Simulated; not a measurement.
## Single-point calculation of ThRh2Si2

- system: ThRh2Si2 (I4/mmm, 5 atoms in the cell)
- method: DFT PBE, scalar-relativistic, plane waves, PAW, no spin polarisation

Figures and captions count atoms from 1; the log counts them from 0 in places.

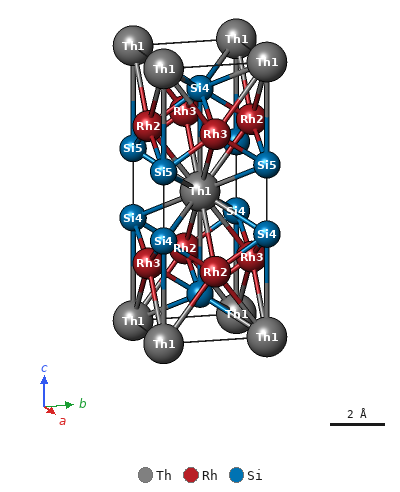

**Figure 1.** The structure (ball-and-stick view of the cell 2 times as large as that of the calculation, set on its symmetry axes, seen slightly off an axis; atoms are numbered from 1 in the order of the input).

### The input
```yaml
crystal:
  lattice:
    - [-1.9995863984, 1.9995863984, 5.2365406175]
    - [1.9995863984, -1.9995863984, 5.2365406175]
    - [1.9995863984, 1.9995863984, -5.2365406175]
  atoms:
    - { symbol: Th, position: [0.0, 0.0, 0.0] }
    - { symbol: Rh, position: [0.75, 0.25, 0.5] }
    - { symbol: Rh, position: [0.25, 0.75, 0.5] }
    - { symbol: Si, position: [0.374, 0.374, 0.0] }
    - { symbol: Si, position: [0.626, 0.626, 0.0] }
basis:
  ecutwfc: 420
  ecutrho_ratio: 4
kpoints:
  mp_grid: { grid: [8, 8, 8] }
hamiltonian:
  xc: pbe
scf:
  occupations: { method: gaussian, width: 0.05 }
output:
  forces: true
  stress: true
  eigenvalues: true
```

Run on 8 threads of Arm Neoverse V1, 24 GiB of memory available, shared host.

Launched with:
```bash
dft run input.yaml --threads 8 --pin off --max-ram 12288MiB --backend cpu --events-out ev --progress --plain --runs-dir out
```

### Output
```
basis.fft_grid_basis auto: the FFT boxes are laid along the combinations [[1, 0, 1], [0, 1, 1], [0, 0, 1]] of the cell's own vectors, 3.999, 3.999 and 5.951 Å long. The dense box has 27×27×40 points. Along the cell's own vectors, as sized, it would have 40×40×40, 2.19 times as many. Of the 16 symmetry operations that the crystal satisfies within crystal.symmetry.tolerance (time reversal apart; of a slab, those that keep its plane) the dense box along the cell's own vectors carries 16, and the one as laid loses 12 of those. basis.fft_grid_basis: typed keeps the cell's own vectors: state it where this run's energies or levels are differenced outside the engine with another run's, or held beside a run that keeps those vectors.
Engine: dft, aarch64-unknown-linux-gnu
Pseudopotentials: kind: paw
Pseudopotential: Th, paw, valence charge 12, recommended cutoff 420 eV (normal), Th.paw
Pseudopotential: Rh, paw, valence charge 17, recommended cutoff 420 eV (normal), Rh.paw
Pseudopotential: Si, paw, valence charge 4, recommended cutoff 420 eV (normal), Si.paw
Functional definition: PBE
  parameter kappa = 0.804
  parameter beta = 0.06672455060314922
  exchange = pbe_x(kappa = kappa, mu = beta*pi^2/3)
  correlation = pbe_c(beta = beta)
Crystal: 5 atoms, lattice volume = 83.750 Å³
Basis set: ecut = 420 eV, 1637 PW (Γ), FFT grids on a1+a3, a2+a3, a3, exchange–correlation on 54×54×80 points (8 copies of the dense FFT grid, shifted against one another)
Bands: 33, of which v1, the nominal top of the filled ones, is band 27 counted from 1 (26 counted from 0)
Symmetry: 16 space group operations
Space group: I4/mmm (ITA 139), of the structure as read, at distance tolerance 4.4e-5 Å
k-points: 59 of 512
Non-local potential: Th, projectors of the file, l = 0: 3, l = 1: 2, l = 2: 2, l = 3: 3
Non-local potential: Rh, projectors of the file, l = 0: 3, l = 1: 2, l = 2: 2, l = 3: 1
Non-local potential: Si, projectors of the file, l = 0: 2, l = 1: 2, l = 2: 2
PAW form: soft (Blöchl's): semilocal exchange-correlation on the pseudo side does not see the compensation charge
PAW one-centre angular grid: Th, 590 points (default); XC on 64 Gauss nodes
PAW one-centre angular grid: Rh, 590 points (default); XC on 64 Gauss nodes
PAW one-centre angular grid: Si, 110 points (default); XC on 64 Gauss nodes
Initial density: superposition of atomic densities (neutral atoms: chi_scale 0, normalization atom), corrected by the library's trained network
Initial wavefunctions: pseudopotential atomic-orbital guess
Functional: x = pbe(κ = 0.804, μ = 0.2195149727645171), c = pbe(β = 0.06672455060314922)
SCF iter   1: F=—  HF=-27316.348038 eV  |F-HF|=—  |Δ(HF+E_count)|=         —  Δρ=4.13e-3  dr2=1.08e-2  ethr=1.77e-3  ⟨swp⟩=5.9  Hψ=7524  notcnv=0
preconditioner: auto → Kerker (q_TF=auto, 2.536 Å⁻¹)  [metal: Δε(μ)=0.012 eV  Ē_g=7.789 eV  σ=0.050 eV  W_gap=0.14  n_scr=32 (ndim 8)  ℏωp=24.3 eV  f_vac=0.000  D(μ)=2.48/eV (n_scr^D=14)]
SCF iter   2: F=—  HF=-27316.348136 eV  |F-HF|=—  |Δ(HF+E_count)|=   9.88e-5  Δρ=2.00e-3  dr2=3.69e-3  ethr=2.00e-5  ⟨swp⟩=2.2  Hψ=3302  notcnv=0  defer=2
SCF iter   3: F=—  HF=-27316.347425 eV  |F-HF|=—  |Δ(HF+E_count)|=   7.11e-4  Δρ=6.26e-4  dr2=4.99e-4  ethr=6.83e-6  ⟨swp⟩=2.0  Hψ=2728  notcnv=0  defer=3
SCF iter   4: F=—  HF=-27316.347291 eV  |F-HF|=—  |Δ(HF+E_count)|=   1.35e-4  Δρ=1.60e-4  dr2=4.63e-5  ethr=9.23e-7  ⟨swp⟩=2.0  Hψ=2694  notcnv=0  defer=3
SCF iter   5: F=—  HF=-27316.347256 eV  |F-HF|=—  |Δ(HF+E_count)|=   3.52e-5  Δρ=5.52e-5  dr2=3.68e-6  ethr=8.57e-8  ⟨swp⟩=2.0  Hψ=2737  notcnv=0  defer=3
SCF iter   6: F=-27316.347255 eV  HF=-27316.347255 eV  |F-HF|=5.41e-8  |Δ(HF+E_count)|=   2.64e-7  Δρ=9.76e-6  dr2=8.87e-8  ethr=1.85e-10  ⟨swp⟩=8.3  Hψ=9475  notcnv=0
SCF 1 converged in 6 iterations: F = -27316.347255 eV  dr2 = 8.87e-8
  greatest PAW one-centre occupation: 1.000 electrons in one spin orbital (limit 2), on the Rh atom at site 2 (counted from 0), in its partial waves of l = 0
```

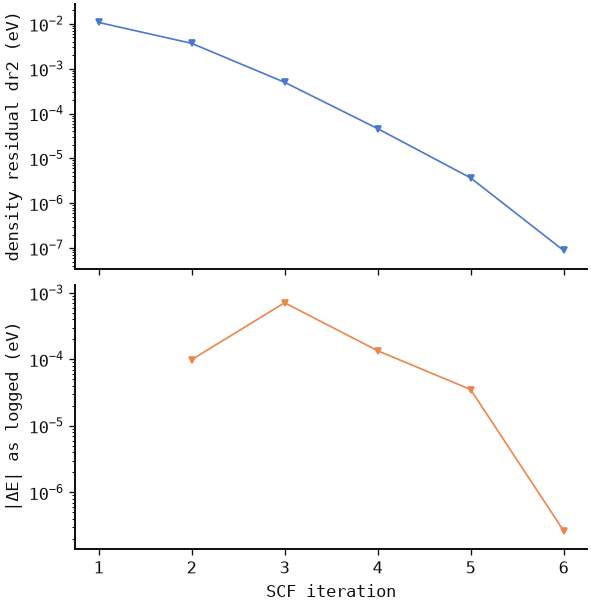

**Figure 2.** Convergence of the self-consistent field: density residual dr2 and size of the energy change against the SCF iteration. The residual falls at every step.

```
SCF converged after 6 iterations
Free energy (F): -27316.347255 eV
Harris-Foulkes:  -27316.347255 eV  (|F-HF|=5.41e-8)
Internal energy: -27316.343971 eV  (E = F + TS)
E sigma→0 (E₀):  -27316.345613 eV
Entropy (-TS):   -0.003285 eV (-0.657 meV/atom)
Fermi energy:    17.075853 eV
--- Per-component energies (eV) ---
  E_band       = -255.959267
  E_kinetic    = 1466.682962
  E_local      = -5357.787953  (includes V_loc(G=0)·N_el)
  E_nonlocal   = 915.703307
  E_hartree    = 2075.341899
  E_xc         = -950.217877
  E_vxc        = -837.763113  (∫ρ·V_xc dr)
  E_paw        = -20247.613350  (= ΣΔE_a)
  E_vpaw       = -593.492941  (= ΣTr[D̂ρ^β])
  E_aug_tail   = 0.001834  (compensation charges beyond the density's cutoff)
  E_ewald      = -5218.454792
  E_smearing   = -0.003285  (= −TS)
  E_closure    = -0.000000  (closes the sum)
  Σ components = -27316.347255   (vs F -27316.347255, Δ=0.00e0)
--- Forces (eV/Å), atoms counted from 1 ---
  atom   1  Th     0.00000000     0.00000000    -0.00000000
  atom   2  Rh     0.00000000     0.00000000     0.00000000
  atom   3  Rh     0.00000000    -0.00000000     0.00000000
  atom   4  Si     0.00000000    -0.00000000     0.72525750
  atom   5  Si     0.00000000    -0.00000000    -0.72525750
  max |Σ_I F_I| component: 2.08e-17 eV/Å
--- Stress (GPa, compression-positive) ---
        9.783747      -0.000000       0.000000
       -0.000000       9.783747       0.000000
        0.000000       0.000000       1.426695
  P = ⅓ Tr σ = 6.9981 GPa (69.981 kbar)
--- Band table (eV; the first three rows and the last of 59) ---
  k-point 0: bands = ["-61.7965", "-61.7558", "-29.8439", "-29.8439", "-29.6715", "-29.6245", "-29.6245", "-29.6195", "-22.2376", "-0.3624", "-0.0782", "-0.0782", "6.2913", "8.9840", "10.5228", "12.1520", "12.3058", "12.3058", "14.0077", "14.4100", "14.4100", "14.4860", "14.8494", "15.5888", "15.8937", "15.8937", "15.9360", "17.1420", "17.9488", "17.9488", "19.3176", "19.3841", "19.5149"]
  k-point 1: bands = ["-61.7935", "-61.7587", "-29.8483", "-29.8090", "-29.6676", "-29.6615", "-29.6234", "-29.6211", "-22.2314", "-0.3400", "-0.2022", "-0.1536", "6.7098", "9.0571", "10.8901", "11.8407", "12.4704", "12.5322", "13.3865", "13.6981", "14.6171", "14.7933", "14.8055", "15.3716", "15.4401", "15.9746", "16.1309", "17.1157", "17.4390", "18.2515", "19.3494", "19.4951", "19.6066"]
  k-point 2: bands = ["-61.7862", "-61.7659", "-29.8590", "-29.7503", "-29.7242", "-29.6580", "-29.6321", "-29.6135", "-22.2166", "-0.4246", "-0.3295", "-0.2884", "7.5471", "9.2140", "11.0153", "11.9640", "12.4861", "13.0149", "13.0670", "13.1396", "14.1916", "14.3160", "14.7126", "14.9185", "15.0428", "16.2716", "16.3689", "16.8580", "17.7159", "18.8793", "19.3121", "19.6013", "19.6057"]
  k-point 58: bands = ["-61.7965", "-61.7558", "-29.8439", "-29.8439", "-29.6723", "-29.6245", "-29.6245", "-29.6194", "-22.2350", "-0.4750", "-0.0672", "-0.0672", "7.3429", "7.9879", "10.8590", "11.9503", "11.9503", "12.1644", "12.7783", "13.5507", "14.1719", "14.1719", "15.8494", "16.2333", "16.7620", "16.7620", "17.1420", "17.9258", "18.4966", "18.8506", "18.9590", "18.9590", "19.5148"]
```

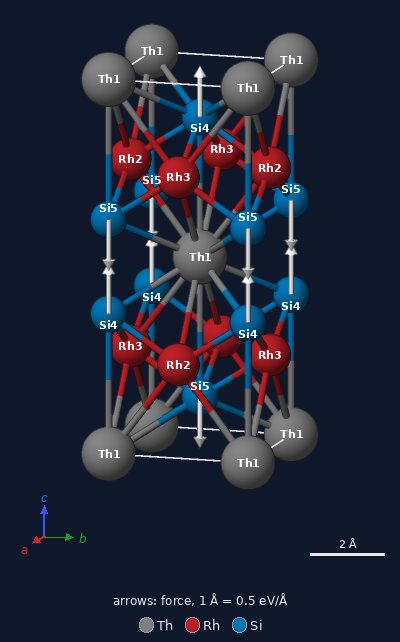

**Figure 3.** Forces on the atoms as white arrows (ball-and-stick view of the cell 2 times as large as that of the calculation, set on its symmetry axes, seen slightly off an axis; atoms are numbered from 1 in the order of the input). The largest act on Si4, Si5 (0.73 eV/Å). The geometry is not a stationary point of this energy.

### Key numbers

```json
{"quantity": "outcome", "value": "converged"}
{"quantity": "space group (tolerance 0.01 Å)", "value": "I4/mmm (139)"}
{"quantity": "electrons treated", "value": "54"}
{"quantity": "free energy", "value": "−27316.3473 eV"}
{"quantity": "Fermi energy", "value": "17.076 eV"}
{"quantity": "gap on the k-point mesh", "value": "none (metallic)"}
{"quantity": "pressure", "value": "7.00 GPa"}
{"quantity": "largest force (length of the vector)", "value": "0.725 eV/Å"}
{"quantity": "wall time", "value": "1.9 s (CPU time 9.6 s)"}
{"quantity": "peak memory", "value": "0.55 GiB"}
```

### Notes

Spin–orbit coupling is left out, which matters for Th.
